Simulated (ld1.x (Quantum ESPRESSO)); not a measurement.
**Run report: Hg, pseudopotential generation**

Mercury (Hg, Z = 80), core [Xe] 4f14, reference valence 5d10 6s2 6p0, valence charge 12. Level asked for: RRKJ potential, revPBE, fully relativistic, made with ld1.x (Quantum ESPRESSO) 7.5.

Input:
```
 &input
   title='Hg', zed=80., rel=2, dft='REVPBE', iswitch=3,
   config='[Xe] 4f14 5d10 6s2 6p0', rel_dist='average',
   nld=5, rlderiv=2.70, eminld=-3.0, emaxld=5.0, deld=0.02
 /
 &inputp
   pseudotype=2, tm=.false., lloc=0,
   nlcc=.true., new_core_ps=.true.,
   file_pseudopw='Hg.UPF', file_wfcaegen='ae.wfc', file_wfcncgen='nc.wfc', file_beta='beta', file_chi='chi'
 /
3
6P  2  1   0.00   0.00  2.50  2.50  0.0
5D  3  2  10.00   0.00  1.35  1.35  0.0
6S  1  0   2.00   0.00  1.90  1.90  0.0
 &test
   configts(1)='5d10 6s2 6p0'
 /
```

Launched with:
```bash
ld1.x < Hg.in > Hg.out
```

The program's output:
```
     Program LD1 v.7.5
     --------------------------- All-electron run ----------------------------

     Hg
     dirac relativistic calculation

     atomic number is 80.00
     dft =REVPBE   lsd =0 sic =0 latt =0  beta=0.20 tr2=1.0E-14
     Exchange-correlation= REVPBE
                           (   1   4   4   4   0   0   0)
     mesh =1279 r(mesh) =  98.78773 a.u. xmin = -7.00 dx = 0.01250
     1 Ry =  13.60569312 eV, c = 137.03599908

     n l j   nl                  e(Ry)          e(Ha)          e(eV)
     Spin orbit split results
     1 0 0.5 1S 1( 2.00)     -6104.0702     -3052.0351    -83050.1061
     2 0 0.5 2S 1( 2.00)     -1080.9155      -540.4578    -14706.6048
     2 1 0.5 2P 1( 2.00)     -1036.8226      -518.4113    -14106.6903
     2 1 1.5 2P 1( 4.00)      -893.6487      -446.8244    -12158.7106
     3 0 0.5 3S 1( 2.00)      -256.4712      -128.2356     -3489.4687
     3 1 0.5 3P 1( 2.00)      -236.6684      -118.3342     -3220.0374
     3 1 1.5 3P 1( 4.00)      -204.9533      -102.4767     -2788.5323
     4 0 0.5 4S 1( 2.00)       -56.3884       -28.1942      -767.2034
     4 1 0.5 4P 1( 2.00)       -47.9061       -23.9531      -651.7958
     4 1 1.5 4P 1( 4.00)       -40.2497       -20.1249      -547.6251
     3 2 1.5 3D 1( 4.00)      -172.2812       -86.1406     -2344.0052
     3 2 2.5 3D 1( 6.00)      -165.4875       -82.7438     -2251.5722
     5 0 0.5 5S 1( 2.00)        -8.6575        -4.3287      -117.7910
     5 1 0.5 5P 1( 2.00)        -5.8640        -2.9320       -79.7841
     5 1 1.5 5P 1( 4.00)        -4.5234        -2.2617       -61.5433
     4 2 1.5 4D 1( 4.00)       -26.4169       -13.2085      -359.4208
     4 2 2.5 4D 1( 6.00)       -24.9898       -12.4949      -340.0033
     4 3 2.5 4F 1( 6.00)        -7.1922        -3.5961       -97.8542
     4 3 3.5 4F 1( 8.00)        -6.8840        -3.4420       -93.6620
     5 2 1.5 5D 1( 4.00)        -0.8039        -0.4020       -10.9377
     5 2 2.5 5D 1( 6.00)        -0.6691        -0.3346        -9.1038
     6 0 0.5 6S 1( 2.00)        -0.4948        -0.2474        -6.7327
     6 1 0.5 6P 1( 0.00)        -0.1094        -0.0547        -1.4888
     6 1 1.5 6P 1( 0.00)        -0.0639        -0.0320        -0.8695
     Averaged results
     1 0     1S 1( 2.00)     -6104.0702     -3052.0351    -83050.1061
     2 0     2S 1( 2.00)     -1080.9155      -540.4578    -14706.6048
     2 1     2P 1( 6.00)      -941.3734      -470.6867    -12808.0372
     3 0     3S 1( 2.00)      -256.4712      -128.2356     -3489.4687
     3 1     3P 1( 6.00)      -215.5250      -107.7625     -2932.3673
     4 0     4S 1( 2.00)       -56.3884       -28.1942      -767.2034
     4 1     4P 1( 6.00)       -42.8018       -21.4009      -582.3487
     3 2     3D 1(10.00)      -168.2050       -84.1025     -2288.5454
     5 0     5S 1( 2.00)        -8.6575        -4.3287      -117.7910
     5 1     5P 1( 6.00)        -4.9702        -2.4851       -67.6236
     4 2     4D 1(10.00)       -25.5606       -12.7803      -347.7703
     4 3     4F 1(14.00)        -7.0161        -3.5080       -95.4586
     5 2     5D 1(10.00)        -0.7230        -0.3615        -9.8374
     6 0     6S 1( 2.00)        -0.4948        -0.2474        -6.7327
     6 1     6P 1( 0.00)        -0.0791        -0.0395        -1.0759

     final scf error:  9.7E-15 reached in  31 iterations

     Etot =  -39325.117304 Ry,  -19662.558652 Ha, -535045.478069 eV

     Ekin =   45391.015288 Ry,   22695.507644 Ha,  617576.224555 eV
     Encl =  -99237.906072 Ry,  -49618.953036 Ha,-1350200.496179 eV
     Eh   =   15270.045117 Ry,    7635.022559 Ha,  207759.547841 eV
     Exc  =    -748.271639 Ry,    -374.135819 Ha,  -10180.754286 eV

     normalization and overlap integrals

     s(1S/1S) =  1.000000  <r> =   0.0166  <r2> =    0.0004  r(max) =   0.0102
     s(2S/2S) =  1.000000  <r> =   0.0692  <r2> =    0.0057  r(max) =   0.0589
     s(2P/2P) =  1.000000  <r> =   0.0569  <r2> =    0.0041  r(max) =   0.0442
     s(2P/2P) =  1.000000  <r> =   0.0656  <r2> =    0.0052  r(max) =   0.0513
     s(3S/3S) =  1.000000  <r> =   0.1801  <r2> =    0.0372  r(max) =   0.1662
     s(3P/3P) =  1.000000  <r> =   0.1704  <r2> =    0.0339  r(max) =   0.1561
     s(3P/3P) =  1.000000  <r> =   0.1863  <r2> =    0.0403  r(max) =   0.1704
     s(4S/4S) =  1.000000  <r> =   0.3990  <r2> =    0.1799  r(max) =   0.3746
     s(4P/4P) =  1.000000  <r> =   0.4011  <r2> =    0.1833  r(max) =   0.3746
     s(4P/4P) =  1.000000  <r> =   0.4353  <r2> =    0.2154  r(max) =   0.4037
     s(3D/3D) =  1.000000  <r> =   0.1621  <r2> =    0.0309  r(max) =   0.1327
     s(3D/3D) =  1.000000  <r> =   0.1670  <r2> =    0.0326  r(max) =   0.1378
     s(5S/5S) =  1.000000  <r> =   0.9025  <r2> =    0.9140  r(max) =   0.8336
     s(5P/5P) =  1.000000  <r> =   0.9725  <r2> =    1.0688  r(max) =   0.8763
     s(5P/5P) =  1.000000  <r> =   1.0696  <r2> =    1.2947  r(max) =   0.9565
     s(4D/4D) =  1.000000  <r> =   0.4424  <r2> =    0.2263  r(max) =   0.3987
     s(4D/4D) =  1.000000  <r> =   0.4536  <r2> =    0.2377  r(max) =   0.4088
     s(4F/4F) =  1.000000  <r> =   0.4793  <r2> =    0.2773  r(max) =   0.3653
     s(4F/4F) =  1.000000  <r> =   0.4860  <r2> =    0.2851  r(max) =   0.3699
     s(5D/5D) =  1.000000  <r> =   1.4588  <r2> =    2.5345  r(max) =   1.1394
     s(5D/5D) =  1.000000  <r> =   1.5291  <r2> =    2.8021  r(max) =   1.1829
     s(6S/6S) =  1.000000  <r> =   2.6985  <r2> =    8.4027  r(max) =   2.2100
     s(6P/6P) =  1.000000  <r> =   4.1213  <r2> =   20.5913  r(max) =   2.9461
     s(6P/6P) =  1.000000  <r> =   5.0084  <r2> =   30.5341  r(max) =   3.5536

     ------------------------ End of All-electron run ------------------------

     --------------------- Generating NC pseudopotential ---------------------

      Generating local pot.: lloc=0, matching radius rcloc =   1.9000

      Computing core charge for nlcc:

       r > 0.98 : true rho core
      Core charge pseudized with two Bessel functions
      Integrated core pseudo-charge :  19.74

     Fully relativistic calculation: |psi|^2

     Wfc 6P LC norm =  0.99997259 SC norm =  0.00002726 missing  0.00000015

     Wfc 6P LC norm =  0.99998270 SC norm =  0.00001443 missing  0.00000287

     Wfc 5D LC norm =  0.99974887 SC norm =  0.00025109 missing  0.00000004

     Wfc 5D LC norm =  0.99976927 SC norm =  0.00022967 missing  0.00000106

      Wfc   6P  rcut= 2.504  Estimated cut-off energy=       27.38 Ry
     l=   1 Node at 0.49310821
      This function has    1 nodes for 0 < r <    2.504

 %%%%%%%%%%%%%%%%%%%%%%%%%%%%%%%%%%%%%%%%%%%%%%%%%%%%%%%%%%%%%%%%%%%%%%%%%%%%%%
     Error in routine compute_phi (1):
     phi has nodes before r_c
 %%%%%%%%%%%%%%%%%%%%%%%%%%%%%%%%%%%%%%%%%%%%%%%%%%%%%%%%%%%%%%%%%%%%%%%%%%%%%%

     stopping ...
```

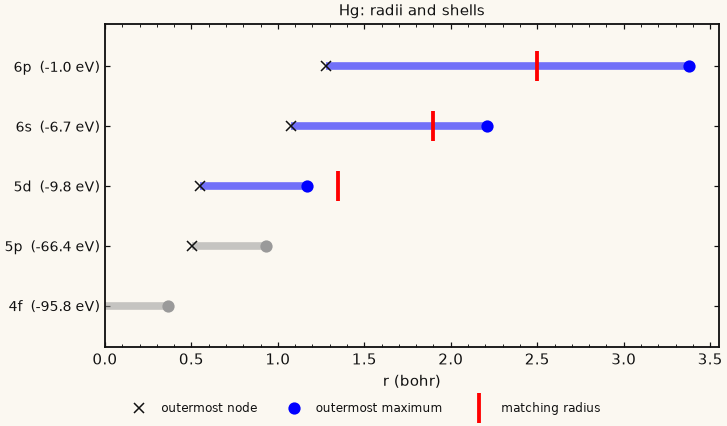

Fig. 1: Outer shells of the all-electron reference atom: each bar runs from the outermost node (or the nucleus) to the outermost maximum of u(r); the tick is the radius chosen for the pseudo-wave. Shells without a tick have no pseudo-wave of their own. Levels, nodes and maxima are from ld1.x, scalar-relativistic.

- Radii against the shells: 5d: 1.35 bohr, outside the maximum; 6s: 1.90 bohr, between node and maximum; 6p: 2.50 bohr, between node and maximum.

What the run reported:

- outcome: ended with an error
- hardware: 1 CPU thread, shared host
- wall time: 0.72 s

What went wrong:

The generator stopped with the message “compute_phi: phi has nodes before r_c”. In words: the RRKJ expansion in Bessel functions gave a pseudo-wave with a node inside its radius.
